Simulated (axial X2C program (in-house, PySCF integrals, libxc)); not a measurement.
# Relativistic diatomic calculation for DbS

- system: DbS, single determinant with Ω = 3/2.
- method: PBE0, two-component X2C with atomic mean-field Coulomb and Gaunt terms, Db dyall-cv3z, S dyall-av3z (cores contracted) (axial X2C program (in-house, PySCF integrals, libxc))

Input:
```
{"zs": [105, 16], "q": 0, "bas": ["dyall-cv3z", "dyall-av3z"], "levels": ["PBE0", "HF", "r2SCAN0", "BLYP", "BP86"], "cc": true, "r0": 2.3, "thr": -2.0, "nmax": 140}
```

The line is the task of a batch: nuclear charges, charge, bases, the levels to run, a first guess of the distance and further settings. This report covers PBE0 with spin-orbit coupling. The log is that of the reference distance 2.177 Å, started from orbitals converged before.

The run was one of a batch that the task file lists, launched with:
```bash
python <driver script> task.json out
```

Log:
```
two-component X2C + atomic mean field  PBE0
basis functions 284  fitting functions 1271  grid points 5079
iter        total energy     max residual
   1     -40042.395979114     6.86e-06
   2     -40042.395979122     7.52e-06
   3     -40042.395979125     4.16e-06
   4     -40042.395979128     2.79e-06
   5     -40042.395979130     1.86e-06
   6     -40042.395979131     5.90e-07
converged
one-electron -54825.09494590  Coulomb 15080.05423751  exact exchange -160.90440139  xc functional -495.52151882  nuclear repulsion 408.36826566  atomic mean-field constant -49.29761619
```

The points of the curve:

```tsv
R (Å)	E (hartree)	dipole (D; origin at the first atom, positive when the second is positive)	highest filled (eV)	lowest empty (eV)
1.894	−40042.331480	−2.61	−5.03	−2.28
1.981	−40042.369346	−2.97	−5.21	−2.46
2.046	−40042.385533	−3.24	−5.35	−2.59
2.112	−40042.393811	−3.53	−5.50	−2.73
2.177	−40042.395979	−3.81	−5.64	−2.86
2.253	−40042.392709	−4.14	−5.80	−3.01
2.329	−40042.384892	−4.47	−5.96	−3.16
2.427	−40042.370388	−4.87	−6.14	−3.35
2.547	−40042.348828	−5.30	−6.32	−3.55
2.721	−40042.315548	−5.56	−6.30	−3.78
2.961	−40042.277363	−5.02	−6.11	−3.80
3.265	−40042.245355	−5.45	−5.82	−3.52
```

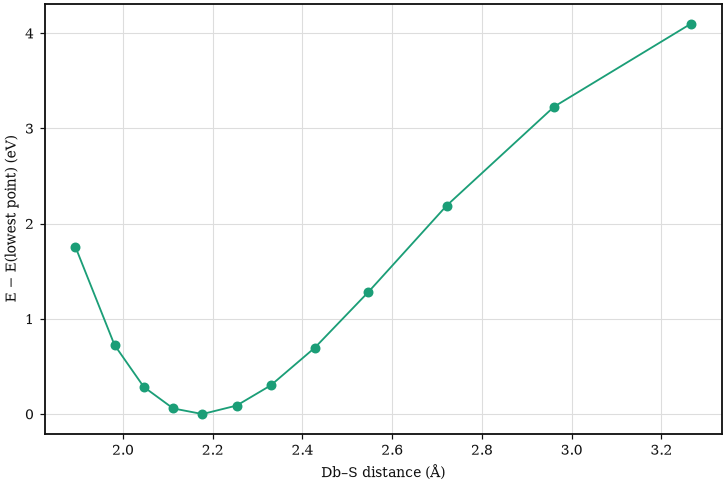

Figure 1. Energy at 12 bond lengths, for one set of occupations held fixed; the line joins the points. A polynomial of degree 6 through 9 points gives rₑ = 2.172 Å, ωₑ = 536.6 cm⁻¹, ωₑxₑ = 1.1 cm⁻¹ and Bₑ = 0.1251 cm⁻¹. The minimum lies 5.69 eV below Db + S, each computed as one determinant at the same level.

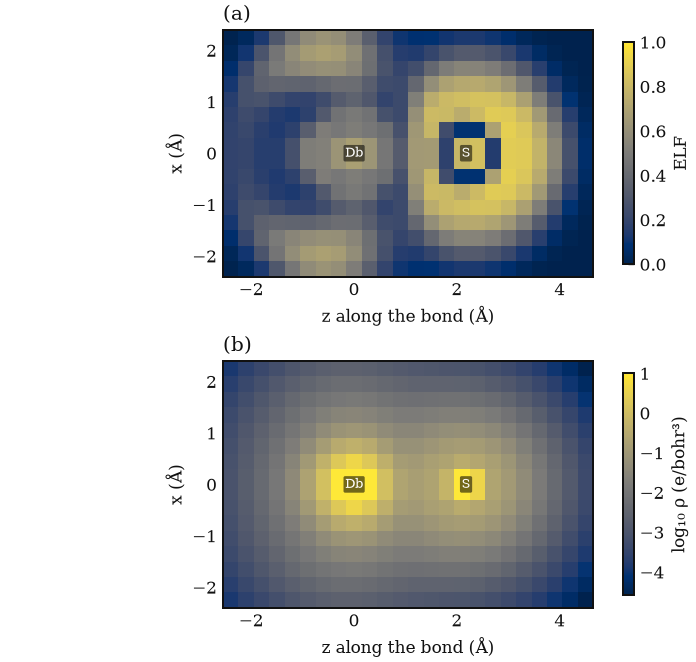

Figure 2. (a) electron localisation function; (b) electron density on a logarithmic scale, in a plane that holds the axis, at 2.18 Å, on points 0.3 Å apart (one half computed, the other mirrored); the structure near the nuclei is finer than these points.

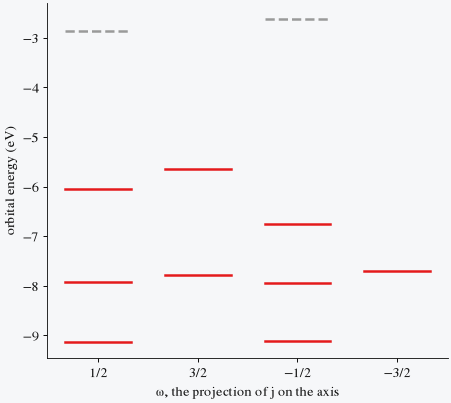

Figure 3. Orbital energies near the frontier at 2.18 Å, filled (solid) and empty (dashed). The highest filled spinor (3/2; 93 % Db d, 3 % S p) lies at −5.64 eV, the lowest empty one (1/2; 47 % Db d, 40 % Db p) at −2.86 eV.

Key numbers:

- outcome: converged
- bond length rₑ: 2.172 Å
- ωₑ: 536.6 cm⁻¹
- energy at the minimum: −40042.39600 hartree
- depth below the fragments: 5.69 eV
- hardware: 2 threads of Arm Neoverse V1, 24 GiB of memory available, shared host
- wall time: 25 s (CPU time 51 s)
